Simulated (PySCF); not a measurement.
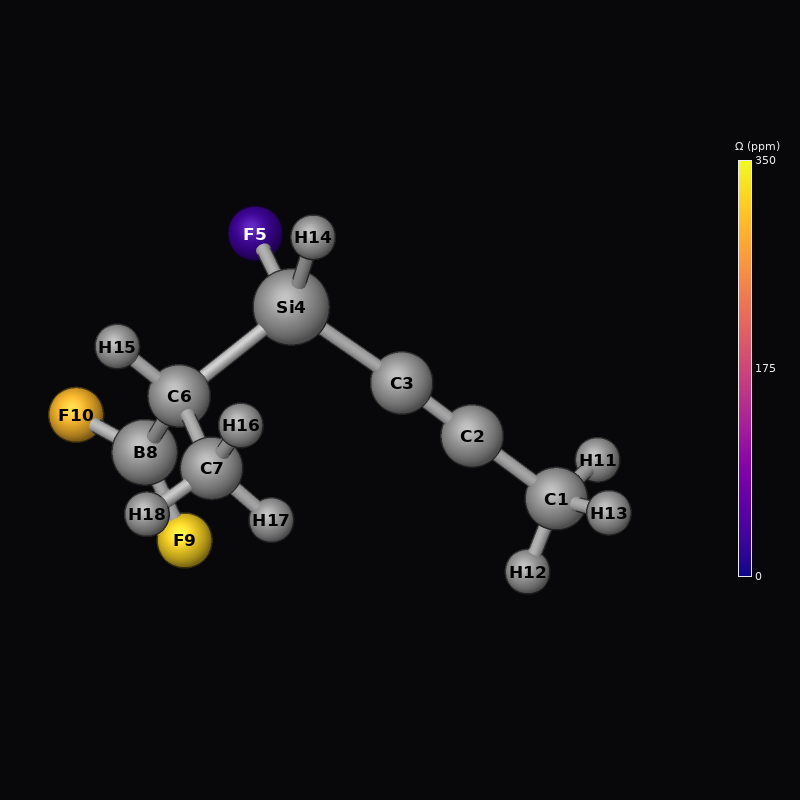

The F atoms are coloured by the span of their shielding tensor. The computed structure is the end point of a GFN2-xTB optimisation. No frequency run is at hand to confirm it as a minimum. Level of theory: GIAO PBE0/pcSseg-1 NMR shielding, non-relativistic, gas phase (PySCF 2.14.0). Principal shieldings σ11 ≤ σ22 ≤ σ33, span Ω = σ33 − σ11, skew κ = 3(σiso − σ22)/Ω.

Give the shielding tensors of the F atoms.

```json
{"atom": "F5", "σ11": "337.1", "σ22": "361.5", "σ33": "371.2", "σiso": "356.6", "Ω": "34.1", "κ": "−0.43"}
{"atom": "F9", "σ11": "60.4", "σ22": "288.8", "σ33": "381.5", "σiso": "243.6", "Ω": "321.1", "κ": "−0.42"}
{"atom": "F10", "σ11": "59.6", "σ22": "290.5", "σ33": "356.4", "σiso": "235.5", "Ω": "296.9", "κ": "−0.56"}
```

Shieldings and span in ppm.

The geometry is semi-empirical. Around B, Si such bond lengths and angles can be off by a tenth of an ångström or more and by several degrees, and values that hang on the shape move with them.

Run time: the PBE0/pcSseg-1 NMR shielding run behind this (18 atoms in its input) took 84 s (wall time) on one thread of Arm Neoverse N1, with a peak memory of 1 GiB. The host was shared with other jobs.
